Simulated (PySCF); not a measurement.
**C$_{6}$H$_{8}$O$_{2}$Si: excited-state calculation**

System: C$_{6}$H$_{8}$O$_{2}$Si.
Method: TDDFT PBE0/def2-SVPD, vertical, gas phase, core orbitals frozen in the response (PySCF 2.14.0).

The geometry comes from this level: GFN2-xTB.

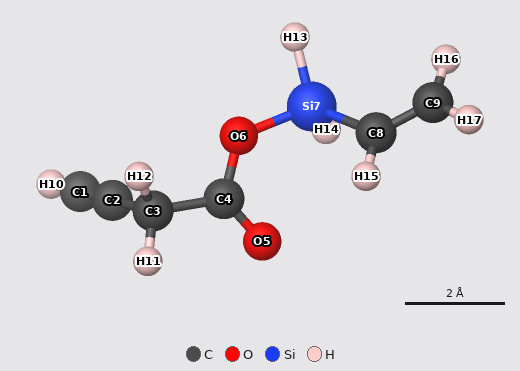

*The structure (ball-and-stick view, seen at a tilt; atoms are numbered from 1 in the order of the input).*

## The input
```
{"job": {"kind": "uv", "xc": "PBE0", "basis": "def2-SVPD", "nstates": 6, "ntriplets": 2}, "charge": 0, "multiplicity": 1}
C      3.967779     1.212175    -0.552989
C      3.178964     0.313100    -0.579787
C      2.199647    -0.755548    -0.585957
C      0.980056    -0.276541     0.184727
O      0.755987    -0.556606     1.330795
O      0.197190     0.501149    -0.538930
Si    -1.181380     1.245013     0.044022
C     -2.462888    -0.062463     0.478288
C     -3.767691     0.154829     0.554444
H      4.675029     1.986374    -0.543527
H      2.613545    -1.639522    -0.096328
H      1.914581    -0.985220    -1.614927
H     -1.494161     2.011243    -1.156542
H     -0.824332     2.068601     1.195771
H     -2.097567    -1.059711     0.700399
H     -4.191581     1.124867     0.350546
H     -4.470177    -0.620249     0.820087
```

The first line tells a small driver script what to run in PySCF; the rest is the geometry in Å.

Hardware: 1 CPU thread, shared host.

Launched with:
```bash
OMP_NUM_THREADS=1 python <driver script> task.json out
```

## Output
```
coarse grid: 15272 points
cycle   1  E = -672.1350267595  dE =  1.336e+00  |g| = 9.508e-01  |ddm| = 8.957e+00
cycle   2  E = -671.8118899894  dE =  3.231e-01  |g| = 1.620e+00  |ddm| = 4.321e+00
cycle   3  E = -672.3008304951  dE = -4.889e-01  |g| = 2.879e-01  |ddm| = 2.837e+00
cycle   4  E = -672.3167858755  dE = -1.596e-02  |g| = 9.113e-02  |ddm| = 4.674e-01
cycle   5  E = -672.3181932865  dE = -1.407e-03  |g| = 2.946e-02  |ddm| = 1.493e-01
cycle   6  E = -672.3183858579  dE = -1.926e-04  |g| = 9.374e-03  |ddm| = 5.806e-02
cycle   7  E = -672.3184056038  dE = -1.975e-05  |g| = 3.592e-03  |ddm| = 1.697e-02
cycle   8  E = -672.3184085028  dE = -2.899e-06  |g| = 5.948e-04  |ddm| = 5.813e-03
final grid: 144568 points
cycle   9  E = -672.4225211471  dE = -2.290e-05  |g| = 1.136e-02  |ddm| = 1.717e-01
cycle  10  E = -672.4224857849  dE =  3.536e-05  |g| = 1.775e-02  |ddm| = 3.993e-02
cycle  11  E = -672.4225470291  dE = -6.124e-05  |g| = 2.582e-03  |ddm| = 2.420e-02
cycle  12  E = -672.4225484352  dE = -1.406e-06  |g| = 5.018e-04  |ddm| = 3.664e-03
cycle  13  E = -672.4225484876  dE = -5.235e-08  |g| = 1.185e-04  |ddm| = 8.636e-04
cycle  14  E = -672.4225484903  dE = -2.751e-09  |g| = 5.713e-05  |ddm| = 3.173e-04
cycle  15  E = -672.4225484910  dE = -6.894e-10  |g| = 2.164e-05  |ddm| = 9.507e-05
```

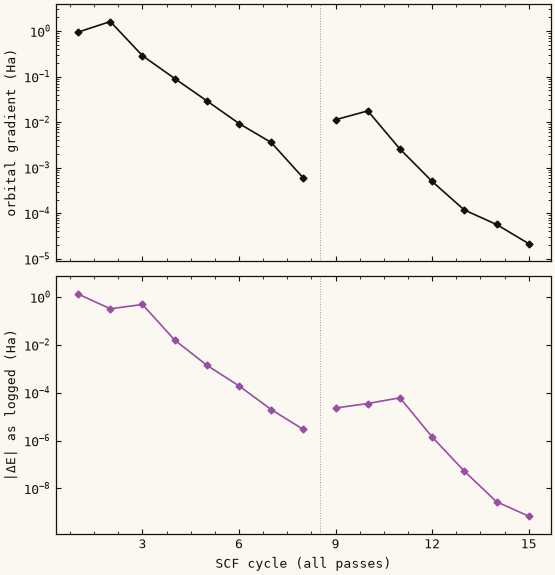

*Convergence of the self-consistent field: orbital gradient and size of the energy change against the SCF cycle. The dotted line marks the change from a coarse to the final integration grid.*

The first 8 cycles use a coarse grid, the final grid takes over at cycle 9, and the field converges after 15 cycles in all.

```
converged SCF energy = -672.4225484910

Static polarisability (au): isotropic 99.641, principal 77.107 90.396 131.421

Singlet excitations
state   eV       nm        f      main configurations
  1   5.6275    220.3   0.01509   H->L+1 0.64, H-3->L+1 0.16, H->L 0.08
  2   6.2527    198.3   0.00265   H-1->L+1 0.74, H-1->L 0.10
  3   6.4100    193.4   0.00404   H->L 0.84
  4   6.5834    188.3   0.00236   H-4->L 0.60, H-3->L 0.20
  5   6.6533    186.3   0.01740   H-3->L+1 0.38, H->L+1 0.16, H-1->L+4 0.09
  6   6.8486    181.0   0.00139   H-1->L 0.80

Triplet excitations (Tamm-Dancoff, eV): 4.2329 5.0278
```

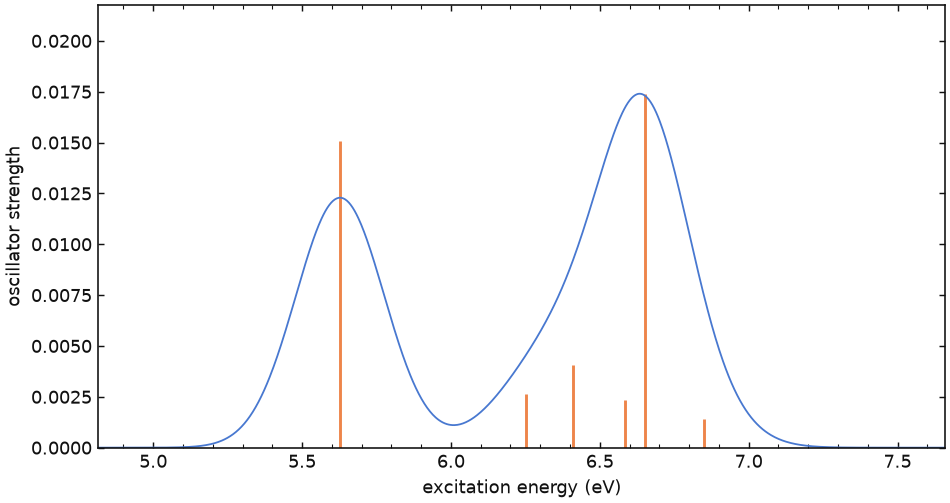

*Computed excitations as sticks (degenerate states added up, dark ones marked on the axis), with a Gaussian envelope of 0.35 eV full width at half maximum, scaled to the tallest.*

Of the 6 states the lowest lies at 5.63 eV (f = 0.015); the strongest line is at 6.65 eV, or 186 nm (f = 0.017).

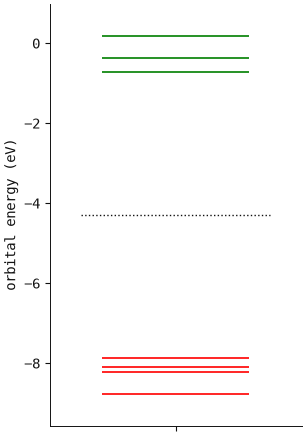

*Orbital energies near the frontier; the dotted line parts filled from empty levels, and levels within 0.02 eV of each other stand side by side.*

Highest filled −7.86 eV, lowest empty −0.71 eV, 7.15 eV apart.

## Key numbers

```tsv
quantity	value
outcome	converged
total energy	−672.422548 hartree
HOMO	−7.86 eV
LUMO	−0.71 eV
dipole moment	1.83 D
mean polarisability	99.64 a.u.
lowest singlet excitation	5.63 eV
wall time	2 min
peak memory	1 GiB
```
